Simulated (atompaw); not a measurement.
**Pseudopotential generation, with input and output: Lr**

Lawrencium (Lr, Z = 103), core [Xe] 4f14 5d10, reference valence 5f14 6s2 6p6 6d0 7s2 7p0 (an ion of charge +1), valence charge 25. Computed at this level: PAW (atompaw) potential, PBEsol, scalar-relativistic, made with atompaw 4.2.0.5.

### Log
```
 Completed calculations for Lr (AE)

 Exchange-correlation type: GGA, Perdew-Burke-Ernzerhof modified (PBEsol)

 Radial integration grid is logarithmic
 r0 =   6.7864219E-05 h =   6.9900146E-03   n =      2001 rmax =   8.0000000E+01

 Scalar relativistic calculation

 AEatom converged in  39 iterations
   nz     = 103.00
   delta  =       2.574938793651E-14

 All Electron Orbital energies:
  n  l      occupancy      energy
  1  0      2.0000000E+00 -1.1341617E+04
  2  0      2.0000000E+00 -2.2195716E+03
  3  0      2.0000000E+00 -5.8010566E+02
  4  0      2.0000000E+00 -1.5749928E+02
  5  0      2.0000000E+00 -3.7318069E+01
  6  0      2.0000000E+00 -5.8207765E+00
  7  0      2.0000000E+00 -8.4674872E-01
  2  1      6.0000000E+00 -1.7515937E+03
  3  1      6.0000000E+00 -4.5363323E+02
  4  1      6.0000000E+00 -1.1648121E+02
  5  1      6.0000000E+00 -2.4048460E+01
  6  1      6.0000000E+00 -2.7800555E+00
  7  1      0.0000000E+00 -4.3473468E-01
  3  2      1.0000000E+01 -3.6414653E+02
  4  2      1.0000000E+01 -8.2381901E+01
  5  2      1.0000000E+01 -1.2196472E+01
  6  2      0.0000000E+00 -5.9399970E-01
  4  3      1.4000000E+01 -4.8560612E+01
  5  3      1.4000000E+01 -1.4515852E+00

 Total energy
   Total                    :   -75080.91960654371360

 ---
 Completed calculations for Lr (SC)

 Exchange-correlation type: GGA, Perdew-Burke-Ernzerhof modified (PBEsol)

 Radial integration grid is logarithmic
 r0 =   6.7864219E-05 h =   6.9900146E-03   n =      2001 rmax =   8.0000000E+01

 Scalar relativistic calculation

 SCatom converged in   4 iterations
   nz     = 103.00
   delta  =       1.200481330375E-14

 Valence Electron Orbital energies:
  n  l      occupancy      energy
   6  0      2.0000000E+00 -5.8207765E+00
   7  0      2.0000000E+00 -8.4674873E-01
   6  1      6.0000000E+00 -2.7800555E+00
   7  1      0.0000000E+00 -4.3473468E-01
   6  2      0.0000000E+00 -5.9399969E-01
   5  3      1.4000000E+01 -1.4515852E+00

 Total energy
   Total                    :   -75080.91960655467119
   Valence                  :    -1544.89908796355371

 PAW parameters:
       lmax =            3
         rc =    3.0152662950901190
        irc =         1532
   rc_shape =    2.6035978721086552
    rc_vloc =    2.0528453320700235
    rc_core =    2.7151180778099073
   Vloc: truncated form - Vps(r)=A.sin(qr)/r for r<rc
   Projector type: polynomial pseudization + Vanderbilt ortho.
   Bessel compensation charge shape zeroed at   2.6036E+00

 Number of basis functions     8
 No.   n  nodes  l      Energy         Cp coeff         Occ
  1    6    5    0   -0.5820776E+01 -0.5954506E+00  0.2000000E+01
  2    7    6    0   -0.8467487E+00 -0.5650295E+02  0.2000000E+01
  3    6    4    1   -0.2780056E+01 -0.4904947E+00  0.6000000E+01
  4    7    5    1   -0.4347347E+00  0.1608143E+02  0.0000000E+00
  5    6    3    2   -0.5939997E+00 -0.1967571E+01  0.0000000E+00
  6  999    4    2    0.1650000E+01 -0.3380640E+01  0.0000000E+00
  7    5    1    3   -0.1451585E+01 -0.4551125E+00  0.1400000E+02
  8  999    2    3    0.2450000E+01 -0.2145061E+00  0.0000000E+00

 Eigenvalues of overlap operator (in the basis of projectors):
    1        2.68248198E-01
    2        5.05714492E-01
    3        8.60858516E-01
    4        2.60546083E+00
    5        3.22815923E+00
    6        1.23845540E+01
    7        2.05917387E+01
    8        2.23996212E+02

 Orbital leakage outside PAW augmentation regions
   orb  is_core?  %out_of_sphere
   1 0    T           0.00
   2 0    T           0.00
   3 0    T          -0.00
   4 0    T           0.00
   5 0    T           0.00
   6 0    F           0.04
   7 0    F          51.39
   2 1    T           0.00
   3 1    T           0.00
   4 1    T          -0.00
   5 1    T           0.00
   6 1    F           1.07
   7 1    F          85.33
   3 2    T           0.00
   4 2    T           0.00
   5 2    T           0.00
   6 2    F          31.00
   4 3    T           0.00
   5 3    F           0.30

 Summary of PAW energies
   Total valence energy     :  -1544.89910925238064
   Smooth energy            :    232.11770182834951
   One center               :  -1777.01681108073012
   Smooth kinetic           :    277.99703467820115
   Vloc energy              :    -10.78348452262973
   Smooth exch-corr         :    -39.16825082787123
   One-center xc            :  -1108.95013167561046
```

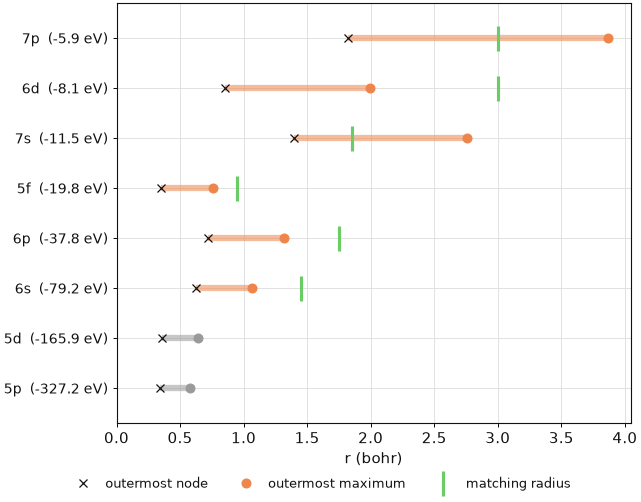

*Outer shells of the all-electron reference atom: each bar runs from the outermost node (or the nucleus) to the outermost maximum of u(r); the tick is the radius chosen for the pseudo-wave. Shells without a tick have no pseudo-wave of their own. Levels, nodes and maxima are from ld1.x, scalar-relativistic.*

- Radii against the shells: 6s: 1.45 bohr, outside the maximum; 6p: 1.75 bohr, outside the maximum; 5f: 0.95 bohr, outside the maximum; 7s: 1.85 bohr, between node and maximum; 6d: 3.00 bohr, outside the maximum; 7p: 3.00 bohr, between node and maximum.

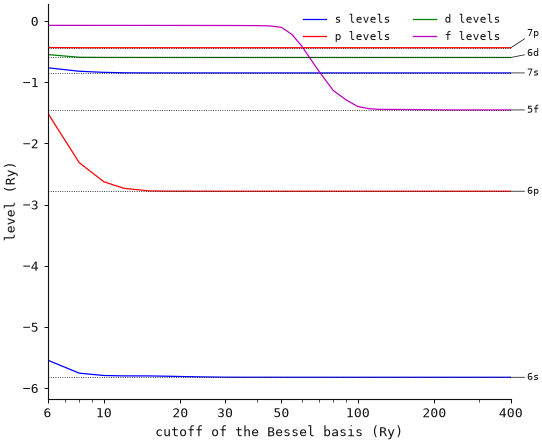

*The pseudo-atom Hamiltonian at the reference potential is diagonalised in spherical Bessel functions (20 bohr box) up to the cutoff. Curves: the lowest levels of each channel that holds a bound state. Dotted lines: the all-electron valence levels.*

- Ghost states: no ghost state below the valence levels in the s, p, d, f channels. The curves of the valence states settle on the dotted lines.
- All-electron valence levels: 6s: -5.8 Ry; 7s: -0.85 Ry; 6p: -2.78 Ry; 7p: -0.43 Ry; 6d: -0.59 Ry; 5f: -1.45 Ry.

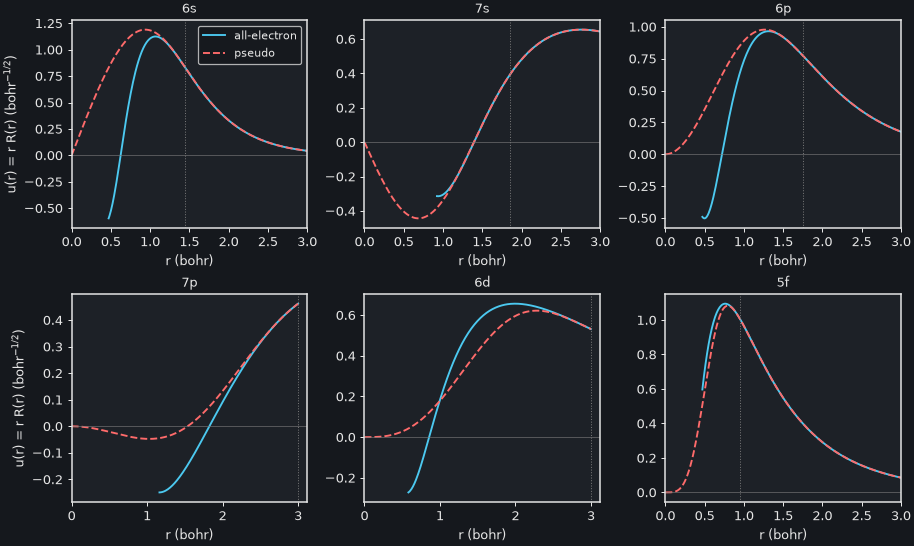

*Partial waves u(r) = r R(r), all-electron (solid) and pseudo (dashed). Dotted lines mark the matching radii. The innermost oscillations of some all-electron curves aren't drawn.*

Pseudo-waves: 6s has no node; 7s has a node at about 1.4 bohr; 6p has no node; 7p has a node at about 1.5 bohr; 6d has no node; 5f has no node. A node in 7s and 7p is allowed, since a lower shell of the same l is also in the valence.

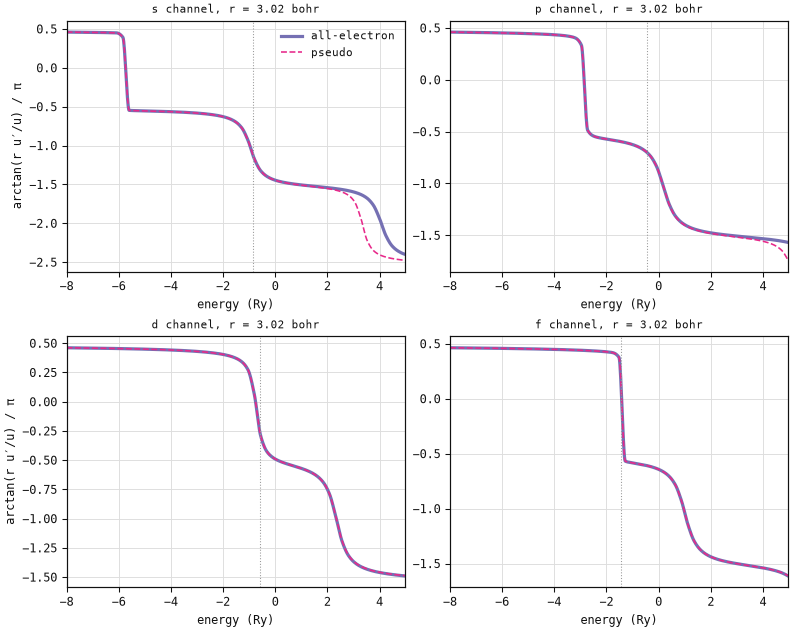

*Unwrapped phase arctan(r u′/u) in units of π against energy, all-electron (solid) and pseudo (dashed); the pseudo phase is matched to the all-electron one at the reference energy. Here u = r R(r). A near-vertical step is a level narrower than the spacing of the points behind the curves. The dotted line marks the reference energy of the channel.*

- Ghost states: Going away from the reference energies, the phases part by more than π/2 in: s at about 3.5 Ry (above its reference energy, pseudo phase lower). Such a step is either a state that only one of the two atoms has or an ordinary level shifted in energy. The separate test gives: no ghost state below the valence levels in the s, p, d, f channels.
- Range over which the phases agree within 0.05 rad: s: up to about 2.2 Ry; p: up to about 3.6 Ry; d: over the whole range drawn; f: over the whole range drawn.
- First channel to depart above its reference energy: the s channel: its phase error passes 0.05 rad 3.0 Ry above its reference energy, against 4.0 Ry for p.

### The input
```
Lr 103
GGA-PBESOL scalarrelativistic loggrid 2001 logderivrange -8 5 326
7 7 6 5 0 0
7 1 0
6 2 0
0 0 0
c
c
c
c
c
v
v
c
c
c
c
v
v
c
c
c
v
c
v
3
3.00 2.60 2.05 2.70
n
n
y
1.65
n
y
2.45
n
custom polynom vanderbiltortho besselshape
bessel
1.45
1.85
1.75
3.00
3.00
3.00
0.95
0.95
```

The lines that ask for output files, and the closing END, are left off the end of the input.

Command:
```bash
atompaw < Lr.input > Lr.log
```

### Key numbers

- outcome: generated
- cutoffs needed: 230 Ry and over 300 Ry (the cutoffs, on a coarse ladder, from which the occupation-weighted sum of valence levels, in a spherical-Bessel basis at the reference potential, stays within 10 and 1 mRy of its value at 400 Ry); ghost states and empty shells don't enter this sum
- ghost test: no ghost state below the valence levels in the s, p, d, f channels (spherical-Bessel basis up to 400 Ry, 20 bohr box)
- lowest eigenvalue of the overlap operator S in a Bessel basis (separate test): 0.23 (s channel)
- overlap eigenvalues printed by atompaw (projector basis): 0.268, 0.506, 0.861, 2.61, 3.23, 12.4, 20.6, 224
- share of each valence orbital outside the PAW sphere: 6s 0 %, 7s 51 %, 6p 1 %, 7p 85 %, 6d 31 %, 5f 0 %
- range over which the phases arctan(r u′/u) at the test radius agree within 0.05 rad (a looser test near the poles than one of phase shifts): s: up to about 2.2 Ry; p: up to about 3.6 Ry; d: over the whole range computed; f: over the whole range computed
- valence energy, all-electron and PAW: −1544.8991 and −1544.8991 Ry
- hardware: 1 CPU thread, shared host
- wall time: 10 s
